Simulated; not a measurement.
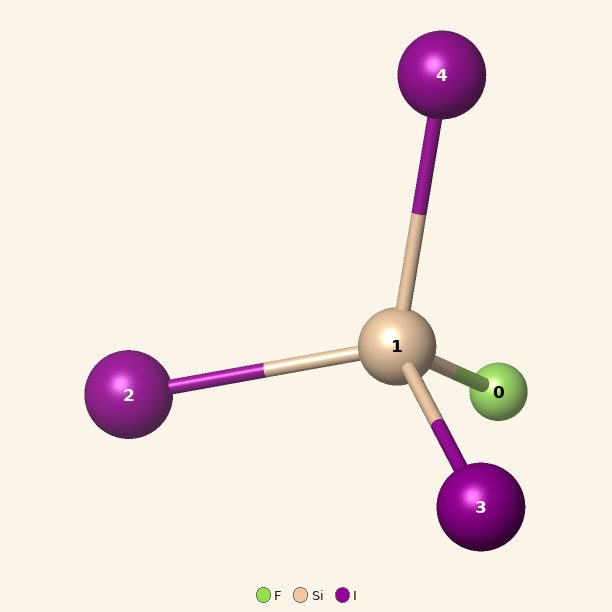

Starting geometry of the run. Atoms are numbered from 0, in the order of the input.

Input file:

```yaml
crystal:
  periodic: [false, false, false]
  atoms:
    - {symbol: F, position_ang: [-0.684015, -0.023941, 1.550771]}
    - {symbol: Si, position_ang: [-0.038992, -0.015394, 0.101740]}
    - {symbol: I, position_ang: [1.721819, -1.667327, 0.077422]}
    - {symbol: I, position_ang: [-1.781517, -0.568030, -1.475655]}
    - {symbol: I, position_ang: [0.832606, 2.200990, -0.295677]}
basis:
  gaussian: {orbitals: def2-SVP}
hamiltonian: {xc: {name: PBE}, dispersion: d3bj}
md: {timestep: 0.5 fs, n_steps: 30, ensemble: nve, temperature: 300, initial_velocities: maxwell_boltzmann, seed: 652}
```

Command:

```sh
dft run in.yaml --threads 4 --pin off --events-out ev --progress --plain --max-ram 11315MiB
```

Output (its end):

```
mean field -34889.47285288 eV, -1282.1644784092 hartree, gradient 2.1e-5 eV, S^2 0.000000; 1 other end points of the search recorded, 0 dependent functions left out
the calculation of the forces begins
reference -34889.47288357 eV, -1282.1644795372 hartree; 49, 49 occupied and 61, 61 virtual orbitals, 1292 factors
md step    30: t =    15.00 fs  T =   392.6 K  F+E_penalty+E_count = -34889.72836281 eV  E_kin = 0.152233 eV  conserved = -34889.57612963 eV  (27 SCF iters)
Total energy: -34889.72839350 eV, -1282.1738693540 hartree
Atom 0 at    -0.687272    -0.066462     1.614343 Å, force     0.135509     0.100168    -0.271760 eV/Å
Atom 1 at    -0.012035    -0.017311     0.118799 Å, force    -0.693210     0.025096     0.197123 eV/Å
Atom 2 at     1.723699    -1.675212     0.080804 Å, force     0.423720    -0.355225    -0.009528 eV/Å
Atom 3 at    -1.790042    -0.568524    -1.485982 Å, force     0.046603     0.019044     0.062180 eV/Å
Atom 4 at     0.833773     2.216158    -0.302025 Å, force     0.087378     0.210917     0.021985 eV/Å
Dipole moment:     0.142376     0.011615    -0.172597 e Å
```

Self-consistency was reached.

The calculation behind this (5 atoms in its input) needed 46 s (wall time) on 4 threads of Arm Neoverse V1. The host was shared with other jobs. The program was a development build.
